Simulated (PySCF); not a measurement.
**Frequency calculation of C₂HF₃**

The run: frequency calculation of C₂HF₃, SMILES FC=C(F)F. Method and program: HF/MINAO, RHF, dispersion D3(0) (PySCF 2.14.0).

The geometry was optimised with HF/MINAO saddle symmetrised. Figures and captions count atoms from 1; the log counts them from 0 in places.

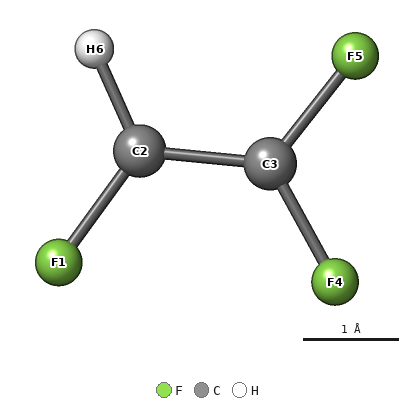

Figure 1. The input geometry (ball-and-stick view, seen at a tilt; atoms are numbered from 1 in the order of the input). Bond lengths as drawn: C–C 1.40 Å, C–F 1.44 to 1.45 Å and C–H 1.19 Å.

## Results in brief

| quantity | value |
| --- | --- |
| outcome | converged |
| total energy | −374.310261 hartree |
| dispersion energy | −0.002714 hartree |
| basis functions | 26 |
| HOMO | −12.82 eV |
| LUMO | 1.44 eV |
| zero-point energy | 0.027279 hartree |
| dipole moment | 1.90 D |
| wavenumbers, lowest and highest | 191 and 3066 cm⁻¹ |
| hardware | 1 thread of Arm Neoverse V1, 24 GiB of memory available, shared host |
| wall time | 5.4 s |
| peak memory | 0.18 GiB |

## The input (job.py)
```python
# FC=C(F)F
from pyscf import gto, symm
from pyscf.hessian import thermo

mol = gto.M(
    atom='start.xyz',
    max_memory=1860,
    spin=0,
    basis='minao',
    verbose=3,
)

mf = mol.RHF()
mf = mf.density_fit(auxbasis='def2-universal-jkfit')
mf.disp = 'd3zero'
mf.kernel()

e_tot = mf.e_tot
print('Final energy', e_tot)
hess = mf.Hessian().kernel()
modes = thermo.harmonic_analysis(mol, hess)
thermo.dump_normal_mode(mol, modes)
symm.geom.TOLERANCE = 1e-3  # for the symmetry number
th = thermo.thermo(mf, modes['freq_au'], 298.15, 101325)
thermo.dump_thermo(mol, th)
```

## File start.xyz
```
6

F     -0.770881     0.078197     1.881599
C     -0.553112     0.718825     0.598534
C      0.144252     0.041695    -0.415780
F      0.692178    -1.288872    -0.307417
F      0.388773     0.633159    -1.711863
H     -0.972418     1.823044     0.417411
```

Run as:
```bash
OMP_NUM_THREADS=1 python job.py
```

## What the program printed
```
converged SCF energy = -374.310260556522
Final energy -374.31026055652165

WARN: DFTD3 does not support analytical Hessian, using finite difference

WARN: Mole.unit (angstrom) is changed to Bohr

Mode                                 0                   1                   2
Irrep
Freq [cm^-1]                      190.8975            286.2875            384.5968
Reduced mass [au]                  13.6459              6.5213             12.9265
Force const [Dyne/A]                0.2930              0.3149              1.1265
Char temp [K]                     274.6590            411.9039            553.3492
Normal mode                   x     y     z       x     y     z       x     y     z
       0   F                -0.07  0.11  0.06    0.10  0.04  0.04    0.02  0.01 -0.07
       1   C                 0.02 -0.05  0.00   -0.15 -0.07 -0.06    0.04 -0.02 -0.07
       2   C                 0.02 -0.07  0.02   -0.07 -0.03 -0.03    0.04 -0.06 -0.02
       3   F                 0.07 -0.06 -0.12   -0.03 -0.01 -0.01   -0.00 -0.08  0.10
       4   F                -0.03  0.03  0.05    0.09  0.04  0.03   -0.07  0.12  0.04
       5   H                 0.06 -0.05 -0.11   -0.26 -0.12 -0.10    0.06 -0.02 -0.13
Mode                                 3                   4                   5
Irrep
Freq [cm^-1]                      487.8964            533.4527            737.0830
Reduced mass [au]                   9.0836             13.3787              1.2467
Force const [Dyne/A]                1.2740              2.2431              0.3991
Char temp [K]                     701.9744            767.5197           1060.4984
Normal mode                   x     y     z       x     y     z       x     y     z
       0   F                -0.01 -0.00 -0.00   -0.04  0.01  0.11    0.01  0.01  0.00
       1   C                 0.08  0.04  0.03    0.04 -0.10  0.02   -0.11 -0.05 -0.04
       2   C                -0.22 -0.10 -0.08    0.03  0.01 -0.08    0.01  0.00  0.00
       3   F                 0.05  0.02  0.02   -0.02 -0.00  0.06    0.02  0.01  0.01
       4   F                 0.03  0.02  0.01    0.02  0.06 -0.13   -0.01 -0.00 -0.00
       5   H                 0.16  0.07  0.06    0.02 -0.10  0.07    0.76  0.34  0.30
Mode                                 6                   7                   8
Irrep
Freq [cm^-1]                      848.4049           1036.3835           1216.3561
Reduced mass [au]                   5.3877              1.3426              7.1814
Force const [Dyne/A]                2.2849              0.8496              6.2601
Char temp [K]                    1220.6657           1491.1252           1750.0655
Normal mode                   x     y     z       x     y     z       x     y     z
       0   F                 0.00 -0.02  0.02   -0.00  0.06 -0.07   -0.02 -0.04  0.10
       1   C                -0.08  0.14  0.04    0.03 -0.08  0.02    0.03  0.09 -0.16
       2   C                -0.02  0.02  0.03    0.01  0.01 -0.03    0.05 -0.01 -0.12
       3   F                 0.06 -0.13 -0.00   -0.00  0.00  0.00   -0.00  0.01  0.00
       4   F                 0.01  0.03 -0.07   -0.00 -0.01  0.03   -0.02 -0.02  0.07
       5   H                -0.18  0.16  0.27   -0.28 -0.08  0.80   -0.13  0.10  0.21
Mode                                 9                  10                  11
Irrep
Freq [cm^-1]                     1377.8482           1809.0800           3065.8582
Reduced mass [au]                   8.7079             10.5884              1.1025
Force const [Dyne/A]                9.7402             20.4171              6.1055
Char temp [K]                    1982.4168           2602.8633           4411.0874
Normal mode                   x     y     z       x     y     z       x     y     z
       0   F                 0.00  0.01 -0.01   -0.00 -0.01  0.02    0.00  0.00 -0.00
       1   C                 0.00 -0.04  0.05    0.08 -0.05 -0.16    0.03 -0.08  0.01
       2   C                -0.04  0.20 -0.12   -0.10  0.10  0.15   -0.00  0.01  0.01
       3   F                 0.03 -0.07  0.01    0.01 -0.02 -0.00   -0.00  0.00  0.00
       4   F                -0.01 -0.03  0.06    0.01  0.01 -0.02    0.00 -0.00  0.00
       5   H                 0.09 -0.06 -0.17    0.01 -0.08  0.08   -0.33  0.88 -0.15
temperature 298.1500 [K]
pressure 101325.00 [Pa]
Rotational constants [GHz] 8.85065 3.34252 2.42623
Symmetry number 1
Zero-point energy (ZPE) 0.02728 [Eh]   71621.292 [J/mol]
                           tot       elec      trans        rot        vib
Entropy [J/mol/K]       299.649      0.000    163.709    108.396     27.544
Cv [J/mol/K]             64.750      0.000     12.472     12.472     39.806
Cp [J/mol/K]             73.064      0.000     20.786     12.472     39.806
Internal energy [J/mol]                      3718.434   3718.434  76852.339
Internal energy [Eh]   -374.27816  -374.31026
Enthalpy [J/mol]                             6197.391   3718.434  76852.339
Enthalpy [Eh]          -374.27721
Gibbs free energy [J/mol]                  -42612.415 -28599.843  68640.050
Gibbs free energy [Eh] -374.31124
```

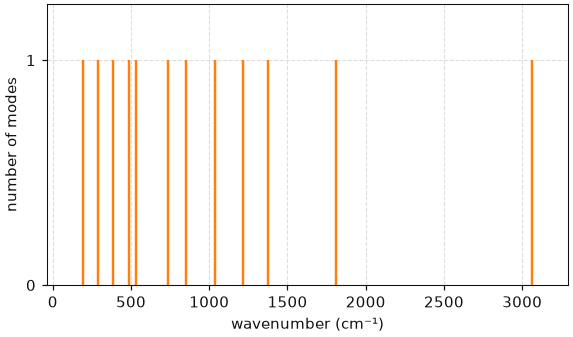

Figure 2. Harmonic vibrational wavenumbers from the force constants; neighbouring modes closer than 13 cm⁻¹ are counted in one stick. 12 modes from 191 to 3066 cm⁻¹, none imaginary.

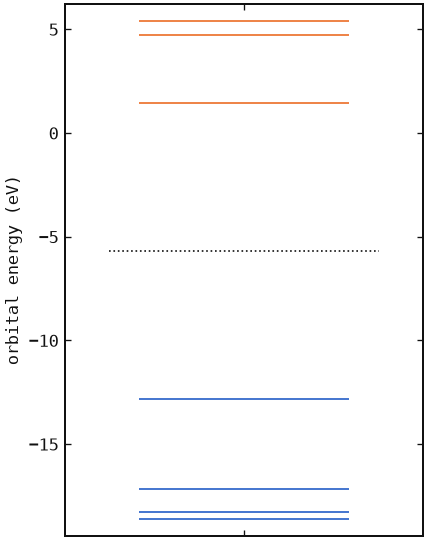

Figure 3. Orbital energies near the frontier; the dotted line parts filled from empty levels, and levels within 0.02 eV of each other stand side by side. Highest filled −12.82 eV, lowest empty 1.44 eV, 14.26 eV apart.
